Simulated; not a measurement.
# Sn2SO: what a guessed cell relaxes into

Where does this trial cell of Sn2SO go when cell and atoms are let free?

Computed with an electronic-structure code (DFT PBE, scalar-relativistic, plane waves, PAW, unless a step's input says otherwise).

## (1) Starting point

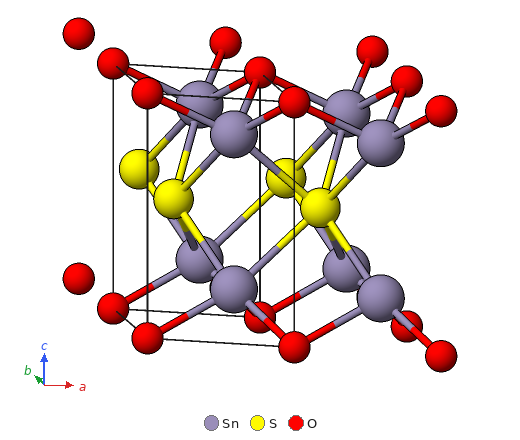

The starting structure, seen slightly off an axis (tin purple, sulfur yellow, oxygen red). 2×2×1 cells are drawn. Atoms on the faces are drawn again on the opposite ones.

Coordinates:

```
Sn S O
1.0
     3.72300    0.00000    0.00000
    -1.86150    3.22421    0.00000
     0.00000    0.00000    6.06005
Sn S O
2 1 1
Direct
  0.66667 0.33333 0.18346
  0.66667 0.33333 0.81654
  0.33333 0.66667 0.50000
  0.00000 0.00000 0.00000
```

The cell is invented: close-packed anion layers stacked AB|A, with sites between them filled layer by layer (P-6m2, No. 187). Its size is a rough estimate.

## (2) A first look at the guess

File input.yaml:

```yaml
crystal:
  lattice:
    - [3.72299772, 0.0, 0.0]
    - [-1.86149886, 3.22421061, 0.0]
    - [0.0, 0.0, 6.06004818]
  atoms:
    - { symbol: Sn, position: [0.66666667, 0.33333333, 0.18346446] }
    - { symbol: Sn, position: [0.66666667, 0.33333333, 0.81653554] }
    - { symbol: S, position: [0.33333333, 0.66666667, 0.5] }
    - { symbol: O, position: [0.0, 0.0, 0.0] }
basis:
  ecutwfc: 420
kpoints:
  mp_grid: { grid: [6, 6, 4] }
hamiltonian:
  xc: pbe
scf:
  occupations: { method: gaussian, width: 0.1 }
  lower_state_search: "off"
output:
  forces: true
  stress: true
  eigenvalues: true
```

The run is started by

```
> dft run input.yaml --threads 1 --pin off --max-ram 2048MiB --backend cpu --events-out ev --progress --plain --runs-dir out
```

Standard output, cut to the lines that bear on the results:

```text
[...]
SCF converged after 6 iterations
Free energy (F): -13514.333824 eV
[...]
E sigma→0 (E₀):  -13514.332374 eV
Entropy (-TS):   -0.002899 eV (-0.725 meV/atom)
Fermi energy:    11.656971 eV
[...]
--- Forces (eV/Å), atoms counted from 1 ---
  atom   1  Sn     0.00000000     0.00000000    12.04348227
  atom   2  Sn     0.00000000     0.00000000   -12.04348227
  atom   3  S      0.00000000     0.00000000     0.00000000
  atom   4  O     -0.00000000    -0.00000000     0.00000000
[...]
--- Stress (GPa, compression-positive) ---
       10.192328       0.000000       0.000000
        0.000000      10.192328       0.000000
        0.000000       0.000000      57.073284
  P = ⅓ Tr σ = 25.8193 GPa (258.193 kbar)
--- Band table (eV; the first three rows and the last of 21) ---
  k-point 0: bands = ["-12.2286", "-11.4687", "-11.4687", "-10.9815", "-10.9815", "-10.8412", "-10.8412", "-10.6099", "-10.6099", "-10.3461", "-8.3051", "-2.4828", "2.6750", "3.5186", "6.5975", "6.5975", "7.9685", "9.5372", "9.5372", "11.2610", "13.3245", "14.2335", "14.2335", "16.7508"]
[...]
```

It took 3.7 s on 1 thread of Arm Neoverse V1, shared host; peak memory 0.3 GiB.

Read-out: pressure 25.8 GPa, largest force 12.04 eV/Å, gap on this mesh none (metal). A guess like this is first relaxed loosely on the coarse mesh.

## (3) A loose first relaxation

input.yaml, as its differences from that of step 2:

```diff
@@ -23 +23,6 @@
   eigenvalues: true
+relax:
+  adjacent_minimum: "off"
+  f_tol: 0.04
+  max_steps: 70
+  cell: { stress_tol: 0.4 }
```

The run is started by

```
> dft run input.yaml --threads 1 --pin off --max-ram 2048MiB --backend cpu --events-out ev --progress --plain --runs-dir out
```

Standard output:

```text
Warning: RAYON_NUM_THREADS=1 ignored (pool sized by the plan → 1); use --threads N
Engine: dft, aarch64-unknown-linux-gnu
Pseudopotentials: kind: paw
Pseudopotential: Sn, paw, valence charge 14, recommended cutoff 420 eV (normal), Sn.paw
Pseudopotential: S, paw, valence charge 6, recommended cutoff 420 eV (normal), S.paw
Pseudopotential: O, paw, valence charge 6, recommended cutoff 420 eV (normal), O.paw
Functional definition: PBE
  parameter kappa = 0.804
  parameter beta = 0.06672455060314922
  exchange = pbe_x(kappa = kappa, mu = beta*pi^2/3)
  correlation = pbe_c(beta = beta)
Crystal: 4 atoms, lattice volume = 72.743 Å³
Basis set: ecut = 420 eV, 1389 PW (Γ), exchange–correlation on 50×50×90 points (8 copies of the dense FFT grid, shifted against one another)
Bands: 24, of which v1, the nominal top of the filled ones, is band 20 counted from 1 (19 counted from 0)
Symmetry: 12 space group operations
Space group: P-6m2 (ITA 187), of the structure as read, at distance tolerance 4.2e-5 Å
k-points: 21 of 144 (time reversal used)
Non-local potential: Sn, projectors of the file, l = 0: 2, l = 1: 2, l = 2: 2, l = 3: 2
Non-local potential: S, projectors of the file, l = 0: 2, l = 1: 2, l = 2: 2
Non-local potential: O, projectors of the file, l = 0: 2, l = 1: 2, l = 2: 1
PAW form: soft (Blöchl's): semilocal exchange-correlation on the pseudo side does not see the compensation charge
PAW one-centre angular grid: Sn, 590 points (default); XC on 64 Gauss nodes
PAW one-centre angular grid: S, 110 points (default); XC on 64 Gauss nodes
PAW one-centre angular grid: O, 110 points (default); XC on 64 Gauss nodes
Initial density: superposition of atomic densities (neutral atoms: chi_scale 0, normalization atom), corrected by the library's trained network
Initial wavefunctions: pseudopotential atomic-orbital guess
Functional: x = pbe(κ = 0.804, μ = 0.2195149727645171), c = pbe(β = 0.06672455060314922)
SCF iter   1: F=—  HF=-13514.333255 eV  |F-HF|=—  |Δ(HF+E_count)|=         —  Δρ=4.57e-3  dr2=1.59e-2  ethr=1.77e-3  ⟨swp⟩=6.3  Hψ=2371  notcnv=0
preconditioner: auto → Resta (q_TF=auto, 2.469 Å⁻¹)  ε∞=3.5  [insulator: Δε(μ)=0.191 eV  Ē_g=17.283 eV  σ=0.100 eV  W_gap=0.59  n_scr=22 (ndim 8)  ℏωp=27.5 eV  f_vac=0.000  D(μ)=0.60/eV (n_scr^D=2)  ε∞_Penn≈3.5]
SCF iter   2: F=—  HF=-13514.333241 eV  |F-HF|=—  |Δ(HF+E_count)|=   1.46e-5  Δρ=2.14e-3  dr2=3.38e-3  ethr=3.97e-5  ⟨swp⟩=1.9  Hψ=776  notcnv=0
SCF iter   3: F=—  HF=-13514.333765 eV  |F-HF|=—  |Δ(HF+E_count)|=   5.24e-4  Δρ=3.82e-4  dr2=1.70e-4  ethr=8.45e-6  ⟨swp⟩=2.0  Hψ=649  notcnv=0
SCF iter   4: F=—  HF=-13514.333834 eV  |F-HF|=—  |Δ(HF+E_count)|=   6.95e-5  Δρ=1.04e-4  dr2=8.00e-6  ethr=4.25e-7  ⟨swp⟩=3.0  Hψ=931  notcnv=0
SCF iter   5: F=—  HF=-13514.333823 eV  |F-HF|=—  |Δ(HF+E_count)|=   1.09e-5  Δρ=3.44e-5  dr2=1.09e-6  ethr=2.00e-8  ⟨swp⟩=2.0  Hψ=917  notcnv=0
SCF iter   6: F=-13514.333824 eV  HF=-13514.333824 eV  |F-HF|=1.52e-9  |Δ(HF+E_count)|=   6.66e-7  Δρ=7.86e-6  dr2=6.20e-8  ethr=2.50e-10  ⟨swp⟩=4.8  Hψ=2529  notcnv=0
SCF 1 converged in 6 iterations: F = -13514.333824 eV  dr2 = 6.20e-8
relax step   1: F+E_penalty+E_count = -13514.33382372 eV  Δ(F+E_penalty+E_count) = +0.000e0 eV  max|allowed force component| = 1.204e1 eV/Å  Δτ_max = 0.0000 Å  P = +25.819 GPa  Ω = 72.743 Å³  (6 SCF iters, dr2 threshold 1.00e-7 eV, accepted)
Crystal: 4 atoms, lattice volume = 75.987 Å³
Basis set: ecut = 420 eV, 1521 PW (Γ), exchange–correlation on 50×50×90 points (8 copies of the dense FFT grid, shifted against one another)
Initial density: handed on by an earlier stage of this run
Initial wavefunctions: those handed on with the density
iter 1 solved again at ethr=4.56e-4 eV; its pass at ethr=3.10e-3 eV (dr2=1.82e-1 eV) is discarded
SCF iter   1: F=—  HF=-13517.039943 eV  |F-HF|=—  |Δ(HF+E_count)|=         —  Δρ=1.58e-2  dr2=1.83e-1  ethr=4.56e-4  ⟨swp⟩=1.0  Hψ=3013  notcnv=0
preconditioner: auto → Resta (q_TF=auto, 2.452 Å⁻¹)  ε∞=3.5  [insulator: Δε(μ)=0.419 eV  Ē_g=16.948 eV  σ=0.100 eV  W_gap=0.86  n_scr=22 (ndim 8)  ℏωp=26.9 eV  f_vac=0.008  D(μ)=0.34/eV (n_scr^D=0)  ε∞_Penn≈3.5]
SCF iter   2: F=—  HF=-13516.991147 eV  |F-HF|=—  |Δ(HF+E_count)|=   4.88e-2  Δρ=6.94e-3  dr2=3.65e-2  ethr=4.56e-4  ⟨swp⟩=2.0  Hψ=1010  notcnv=0
SCF iter   3: F=—  HF=-13516.983755 eV  |F-HF|=—  |Δ(HF+E_count)|=   7.39e-3  Δρ=2.07e-3  dr2=4.28e-3  ethr=9.13e-5  ⟨swp⟩=2.3  Hψ=907  notcnv=0
SCF iter   4: F=—  HF=-13516.983563 eV  |F-HF|=—  |Δ(HF+E_count)|=   1.93e-4  Δρ=3.22e-4  dr2=9.48e-5  ethr=1.07e-5  ⟨swp⟩=2.0  Hψ=687  notcnv=0
SCF iter   5: F=—  HF=-13516.983580 eV  |F-HF|=—  |Δ(HF+E_count)|=   1.78e-5  Δρ=1.04e-4  dr2=1.00e-5  ethr=2.37e-7  ⟨swp⟩=2.0  Hψ=931  notcnv=0
SCF iter   6: F=—  HF=-13516.983590 eV  |F-HF|=—  |Δ(HF+E_count)|=   9.80e-6  Δρ=2.72e-5  dr2=5.77e-7  ethr=2.51e-8  ⟨swp⟩=2.0  Hψ=925  notcnv=0
SCF iter   7: F=-13516.983591 eV  HF=-13516.983591 eV  |F-HF|=9.34e-9  |Δ(HF+E_count)|=   5.65e-7  Δρ=8.04e-6  dr2=4.93e-8  ethr=1.00e-9  ⟨swp⟩=7.1  Hψ=2175  notcnv=0
SCF 2 converged in 7 iterations: F = -13516.983591 eV  dr2 = 4.93e-8
relax step   2: F+E_penalty+E_count = -13516.98359067 eV  Δ(F+E_penalty+E_count) = -2.650e0 eV  max|allowed force component| = 1.086e0 eV/Å  Δτ_max = 0.1982 Å  P = +9.636 GPa  Ω = 75.987 Å³  energy of the carried Pulay correction = -4.533e-3 eV  (7 SCF iters, dr2 threshold 4.00e-7 eV, accepted)
Crystal: 4 atoms, lattice volume = 79.634 Å³
Basis set: ecut = 420 eV, 1581 PW (Γ), exchange–correlation on 50×50×90 points (8 copies of the dense FFT grid, shifted against one another)
iter 1 solved again at ethr=6.16e-5 eV; its pass at ethr=3.10e-3 eV (dr2=2.46e-2 eV) is discarded
SCF iter   1: F=—  HF=-13517.259698 eV  |F-HF|=—  |Δ(HF+E_count)|=         —  Δρ=3.70e-3  dr2=2.51e-2  ethr=6.16e-5  ⟨swp⟩=1.6  Hψ=3244  notcnv=0
preconditioner: auto → Resta (q_TF=auto, 2.432 Å⁻¹)  ε∞=3.5  [insulator: Δε(μ)=0.274 eV  Ē_g=16.661 eV  σ=0.100 eV  W_gap=0.83  n_scr=22 (ndim 8)  ℏωp=26.3 eV  f_vac=0.004  D(μ)=0.30/eV (n_scr^D=0)  ε∞_Penn≈3.5]
SCF iter   2: F=—  HF=-13517.255580 eV  |F-HF|=—  |Δ(HF+E_count)|=   4.12e-3  Δρ=1.83e-3  dr2=4.79e-3  ethr=6.16e-5  ⟨swp⟩=1.6  Hψ=518  notcnv=0
SCF iter   3: F=—  HF=-13517.254748 eV  |F-HF|=—  |Δ(HF+E_count)|=   8.33e-4  Δρ=4.20e-4  dr2=2.12e-4  ethr=1.20e-5  ⟨swp⟩=2.2  Hψ=634  notcnv=0
SCF iter   4: F=—  HF=-13517.254699 eV  |F-HF|=—  |Δ(HF+E_count)|=   4.83e-5  Δρ=1.14e-4  dr2=1.74e-5  ethr=5.30e-7  ⟨swp⟩=2.1  Hψ=766  notcnv=0
SCF iter   5: F=—  HF=-13517.254706 eV  |F-HF|=—  |Δ(HF+E_count)|=   6.87e-6  Δρ=3.74e-5  dr2=1.31e-6  ethr=4.36e-8  ⟨swp⟩=2.0  Hψ=923  notcnv=0
SCF iter   6: F=-13517.254707 eV  HF=-13517.254707 eV  |F-HF|=3.66e-8  |Δ(HF+E_count)|=   1.19e-6  Δρ=9.14e-6  dr2=7.69e-8  ethr=1.00e-9  ⟨swp⟩=7.0  Hψ=2462  notcnv=0
SCF 3 converged in 6 iterations: F = -13517.254707 eV  dr2 = 7.69e-8
relax step   3: F+E_penalty+E_count = -13517.25470748 eV  Δ(F+E_penalty+E_count) = -2.711e-1 eV  max|allowed force component| = 8.857e-1 eV/Å  Δτ_max = 0.0079 Å  P = +3.953 GPa  Ω = 79.634 Å³  energy of the carried Pulay correction = -9.401e-3 eV  (6 SCF iters, dr2 threshold 4.00e-7 eV, accepted)
[... 11 lines left out ...]
relax step   4: F+E_penalty+E_count = -13517.34969808 eV  Δ(F+E_penalty+E_count) = -9.499e-2 eV  max|allowed force component| = 4.809e-1 eV/Å  Δτ_max = 0.0138 Å  P = +0.392 GPa  Ω = 82.333 Å³  energy of the carried Pulay correction = -1.286e-2 eV  (6 SCF iters, dr2 threshold 4.00e-7 eV, accepted)
[... 11 lines left out ...]
relax step   5: F+E_penalty+E_count = -13517.36520157 eV  Δ(F+E_penalty+E_count) = -1.550e-2 eV  max|allowed force component| = 2.225e-1 eV/Å  Δτ_max = 0.0407 Å  P = -0.001 GPa  Ω = 82.582 Å³  energy of the carried Pulay correction = -1.317e-2 eV  (7 SCF iters, dr2 threshold 4.00e-7 eV, accepted)
[... 10 lines left out ...]
relax step   6: F+E_penalty+E_count = -13517.37204220 eV  Δ(F+E_penalty+E_count) = -6.841e-3 eV  max|allowed force component| = 4.954e-3 eV/Å  Δτ_max = 0.0126 Å  P = -0.097 GPa  Ω = 82.347 Å³  energy of the carried Pulay correction = -1.287e-2 eV  (6 SCF iters, dr2 threshold 4.00e-7 eV, accepted)
[... 12 lines left out ...]
relax step   7: F+E_penalty+E_count = -13517.40667915 eV  Δ(F+E_penalty+E_count) = -3.464e-2 eV  max|allowed force component| = 5.752e-3 eV/Å  Δτ_max = 0.0000 Å  P = +0.388 GPa  Ω = 82.347 Å³  stress off target by 1.06e0 GPa  SCF on the basis re-selected at this cell (its energy is not comparable with the rows above)  (6 SCF iters)
[... 12 lines left out ...]
relax step   8: F+E_penalty+E_count = -13517.40896484 eV  Δ(F+E_penalty+E_count) = -2.286e-3 eV  max|allowed force component| = 1.471e-3 eV/Å  Δτ_max = 0.0006 Å  P = +0.022 GPa  Ω = 82.492 Å³  energy of the carried Pulay correction = -1.598e-4 eV  (6 SCF iters, dr2 threshold 4.00e-7 eV, accepted)
iter 1 solved again at ethr=1.38e-7 eV; its pass at ethr=3.10e-3 eV (dr2=5.51e-5 eV) is discarded
SCF iter   1: F=—  HF=-13517.409196 eV  |F-HF|=—  |Δ(HF+E_count)|=         —  Δρ=5.83e-5  dr2=2.95e-7  ethr=1.38e-7  ⟨swp⟩=3.4  Hψ=3757  notcnv=0
preconditioner: auto → Kerker (q_TF=auto, 2.418 Å⁻¹)  [metal: Δε(μ)=0.038 eV  Ē_g=16.511 eV  σ=0.100 eV  W_gap=0.21  n_scr=22 (ndim 8)  ℏωp=25.9 eV  f_vac=0.003  D(μ)=0.63/eV (n_scr^D=2)]
SCF iter   2: F=—  HF=-13517.409248 eV  |F-HF|=—  |Δ(HF+E_count)|=   5.15e-5  Δρ=3.03e-5  dr2=1.28e-7  ethr=7.37e-10  ⟨swp⟩=2.3  Hψ=884  notcnv=0
SCF iter   3: F=—  HF=-13517.409253 eV  |F-HF|=—  |Δ(HF+E_count)|=   5.19e-6  Δρ=3.22e-6  dr2=2.61e-8  ethr=3.20e-10  ⟨swp⟩=2.0  Hψ=713  notcnv=0
SCF iter   4: F=—  HF=-13517.409253 eV  |F-HF|=—  |Δ(HF+E_count)|=   7.29e-9  Δρ=1.72e-6  dr2=7.81e-9  ethr=6.51e-11  ⟨swp⟩=2.4  Hψ=740  notcnv=0
iter 5 did not close the SCF: its close was put off for the readings that it lacked (scf_convergence_deferred on its scf_iter line)
SCF iter   5: F=-13517.409253 eV  HF=-13517.409253 eV  |F-HF|=5.88e-10  |Δ(HF+E_count)|=   4.99e-9  Δρ=5.65e-7  dr2=8.55e-10  ethr=1.95e-11  ⟨swp⟩=2.1  Hψ=708  notcnv=0
SCF iter   6: F=-13517.409253 eV  HF=-13517.409253 eV  |F-HF|=4.18e-11  |Δ(HF+E_count)|=  6.91e-11  Δρ=2.23e-7  dr2=9.33e-11  ethr=2.14e-12  ⟨swp⟩=3.0  Hψ=1635  notcnv=0
SCF 9 converged in 6 iterations: F = -13517.409253 eV  dr2 = 9.33e-11
relax step   9: F+E_penalty+E_count = -13517.40925312 eV  Δ(F+E_penalty+E_count) = -2.883e-4 eV  max|allowed force component| = 1.521e-3 eV/Å  Δτ_max = 0.0000 Å  P = +0.023 GPa  Ω = 82.492 Å³  stress off target by 3.20e-2 GPa  SCF on the basis re-selected at this cell (its energy is not comparable with the rows above)  (6 SCF iters)
basis re-selected at this cell: Δ(F+E_penalty+E_count) = -2.883e-4 eV, ΔP = +0.001 GPa vs the last step (what re-selecting the basis moved, of the pressure what is left beyond the Pulay correction that the steps carried, after the strain that the cell walked since its last selection, with what the two solves' SCF thresholds leave and, on support functions, any second-order correction that the steps lacked; it is no measure of the basis error at this ecutwfc). This SCF's stress stands 3.20e-2 GPa from its target on what of the cell is left free (relax.cell.stress_tol is 4.00e-1 GPa) and its largest allowed force component is 1.52e-3 eV/Å (relax.f_tol is 4.00e-2 eV/Å): within both
SCF converged after 6 iterations
Free energy (F): -13517.409253 eV
Harris-Foulkes:  -13517.409253 eV  (|F-HF|=4.18e-11)
Internal energy: -13517.406090 eV  (E = F + TS)
E sigma→0 (E₀):  -13517.407671 eV
Entropy (-TS):   -0.003164 eV (-0.791 meV/atom)
Fermi energy:    9.445097 eV
--- Per-component energies (eV) ---
  E_band       = -186.230139
  E_kinetic    = 648.056012
  E_local      = -2266.570056  (includes V_loc(G=0)·N_el)
  E_nonlocal   = 10.637925
  E_hartree    = 1266.544160
  E_xc         = -937.475492
  E_vxc        = -374.547839  (∫ρ·V_xc dr)
  E_paw        = -9021.943067  (= ΣΔE_a)
  E_vpaw       = -736.896965  (= ΣTr[D̂ρ^β])
  E_aug_tail   = 0.002294  (compensation charges beyond the density's cutoff)
  E_ewald      = -3216.657866
  E_smearing   = -0.003164  (= −TS)
  E_closure    = 0.000000  (closes the sum)
  Σ components = -13517.409253   (vs F -13517.409253, Δ=0.00e0)
--- Forces (eV/Å), atoms counted from 1 ---
  atom   1  Sn    -0.00000000    -0.00000000    -0.00152060
  atom   2  Sn    -0.00000000    -0.00000000     0.00152060
  atom   3  S     -0.00000000    -0.00000000     0.00000000
  atom   4  O      0.00000000     0.00000000    -0.00000000
  max |Σ_I F_I| component: 1.67e-16 eV/Å
--- Stress (GPa, compression-positive) ---
        0.018346       0.000000       0.000000
        0.000000       0.018346      -0.000000
        0.000000      -0.000000       0.031959
  P = ⅓ Tr σ = 0.0229 GPa (0.229 kbar)
--- Band table (eV; the first three rows and the last of 21) ---
  k-point 0: bands = ["-12.5130", "-12.4080", "-12.4080", "-12.3980", "-12.3980", "-12.3939", "-12.3939", "-12.3290", "-12.3290", "-12.3277", "-8.4071", "-4.4773", "0.5640", "2.9341", "6.0590", "6.5535", "6.5535", "7.6606", "7.6606", "9.5566", "10.3946", "13.4959", "13.4959", "14.3218"]
  k-point 1: bands = ["-12.5030", "-12.4074", "-12.4074", "-12.3986", "-12.3986", "-12.3905", "-12.3905", "-12.3377", "-12.3325", "-12.3325", "-8.4030", "-4.5074", "0.7073", "2.7618", "6.3156", "6.5605", "6.5605", "7.6606", "7.6606", "8.6874", "11.3276", "13.5133", "13.5133", "13.8176"]
  k-point 2: bands = ["-12.4917", "-12.4068", "-12.4068", "-12.3992", "-12.3992", "-12.3866", "-12.3866", "-12.3491", "-12.3364", "-12.3364", "-8.3988", "-4.5369", "0.8723", "2.5726", "6.5671", "6.5671", "6.6774", "7.6605", "7.6605", "8.0328", "12.4149", "12.7086", "13.5559", "13.5559"]
  k-point 20: bands = ["-12.4606", "-12.4492", "-12.4121", "-12.3846", "-12.3789", "-12.3779", "-12.3732", "-12.3621", "-12.3556", "-12.3120", "-7.9454", "-3.1913", "1.8381", "2.3097", "4.0841", "4.3375", "6.4088", "6.4483", "7.3586", "8.3221", "9.0907", "9.9833", "11.6752", "13.1705"]
--- Relaxed structure (7 steps of the walk, 7 accepted, 2 SCFs on fresh bases) ---
  F+E_penalty+E_count = -13517.40925312 eV   max|allowed force component| = 1.521e-3 eV/Å   (the final SCF, on the basis selected at the relaxed cell)
  cell:  # Å, volume = 82.4919 Å³
    - [3.716873135501765, -6.799658731385004e-19, 0.0]
    - [-1.8584365677508825, 3.2189065579884484, 0.0]
    - [-4.659806636615178e-35, 0.0, 6.894854015921093]
  atoms:
    - { symbol: Sn, position: [0.6666666666666667, 0.3333333333333332, 0.2218699551801939] }
    - { symbol: Sn, position: [0.6666666666666667, 0.3333333333333332, 0.7781300448198059] }
    - { symbol: S, position: [0.33333333333333337, 0.6666666666666666, 0.49999999999999994] }
    - { symbol: O, position: [5.3198186527690354e-17, -8.326672674348916e-17, -2.290045787691156e-18] }
```

Wall time 40 s (1 thread of Arm Neoverse V1, shared host); peak memory 0.33 GiB.

Relaxation path:

```csv
step,energy from step 1 (eV/cell),largest force component (eV/Å),pressure (GPa),volume (Å³)
1,0.0000,12.0435,25.82,72.74
2,-2.6498,1.0856,9.64,75.99
3,-2.9209,0.8857,3.95,79.63
4,-3.0159,0.4809,0.39,82.33
5,-3.0314,0.2225,0.00,82.58
6,-3.0382,0.0050,-0.10,82.35
7,-3.0729,0.0058,0.39,82.35
8,-3.0751,0.0015,0.02,82.49
9,-3.0754,0.0015,0.02,82.49
```

Step 1 is the start. Steps 7, 9 each repeat the geometry before them on a plane-wave basis chosen anew, so the energy can jump there without any move.

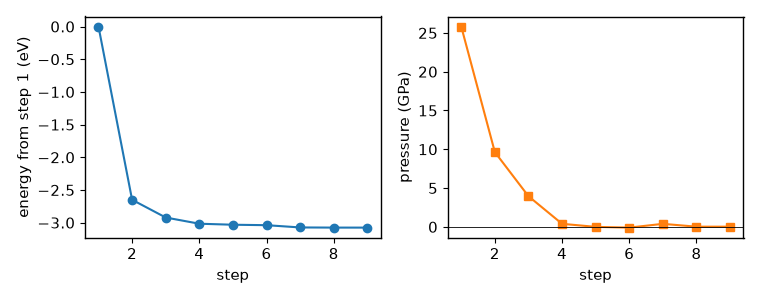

Energy and pressure along the relaxation.

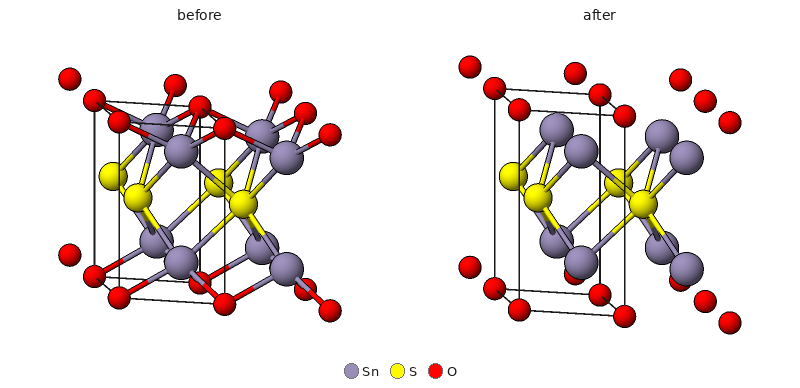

The structure before (left) and after (right) the relaxation, drawn at the same scale.

|  | before | after | change |
| --- | --- | --- | --- |
| a (Å) | 3.723 | 3.717 | -0.2 % |
| b (Å) | 3.723 | 3.717 | -0.2 % |
| c (Å) | 6.060 | 6.895 | +13.8 % |
| volume (Å³/atom) | 18.19 | 20.62 | +13.4 % |
| shortest distance (Å) | 2.224 | 2.635 | +18.5 % |
| space group (0.01 Å) | P-6m2 | P-6m2 | same |

Forces and stress were held to the start's 12 operations: a distortion of lower symmetry was not tested.

[end of part 1 of 3]
